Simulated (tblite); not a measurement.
## C2H5Si: frequency calculation

The run: frequency calculation of C2H5Si, multiplicity 2. Method and program: GFN2-xTB harmonic vibrations, gas phase (tblite 0.8.0).

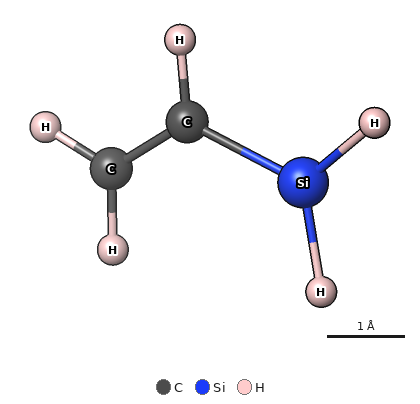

Fig. 1: The input geometry (ball-and-stick view, seen at a tilt). Bond lengths as drawn: C–C 1.35 Å, C–H 1.08 to 1.09 Å, C–Si 1.83 Å and H–Si 1.45 Å.

Input:
```
{"job": {"kind": "ir", "xc": "GFN2-xTB", "basis": "xTB"}, "charge": 0, "multiplicity": 2}
C      1.610814    -0.236043    -0.252513
C      0.551781     0.236641     0.432362
Si    -1.167877     0.341139    -0.170977
H      1.520902    -0.590078    -1.265733
H      2.596668    -0.275976     0.179601
H      0.723056     0.573753     1.449812
H     -1.537352    -0.028390    -1.521444
H     -2.182136     0.957621     0.659694
```

The first line tells a small driver script what to run in tblite; the rest is the geometry in Å.

Command:
```bash
OMP_NUM_THREADS=1 python <driver script> task.json out
```

Output:
```
mode    cm-1     km/mol
  1      81.8      2.87
  2     240.6      0.16
  3     277.1      1.28
  4     479.1      1.24
  5     494.2     79.18
  6     743.5    121.53
  7     804.5     19.22
  8     807.5     30.42
  9     948.2      8.64
 10    1011.8     11.32
 11    1270.3      1.18
 12    1396.9     38.57
 13    1536.1     93.50
 14    2387.1     79.62
 15    2399.1    454.69
 16    3007.2     37.02
 17    3092.8     16.93
 18    3113.4     57.09
ZPE 144.097  H(298)-E 160.689  G(298)-E 71.428 kJ/mol  S 299.38 J/(mol K)
```

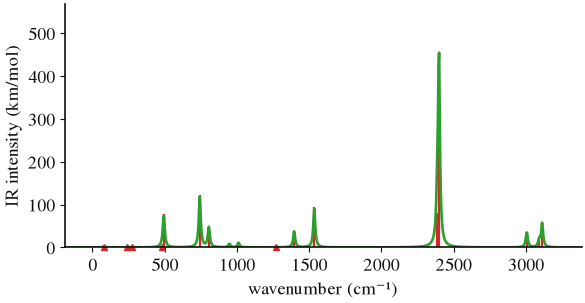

Fig. 2: Harmonic infrared spectrum, unscaled: sticks (degenerate modes added up, dark ones marked on the axis) with a Lorentzian envelope of 16 cm⁻¹ full width, scaled to the tallest stick. 18 modes from 82 to 3113 cm⁻¹, none imaginary. The strongest line is at 2399 cm⁻¹ (455 km/mol).

Summary:

```csv
quantity,value
outcome,converged
total energy,−230.0788 eV
zero-point energy,34.4400 kcal/mol
hardware,"1 CPU thread, shared host"
peak memory,0.48 GiB
```

The GFN2-xTB harmonic vibrations run behind this (8 atoms in its input) took 0.16 s of wall time on one thread of Arm Neoverse V1. The machine was shared, so the time is rough.
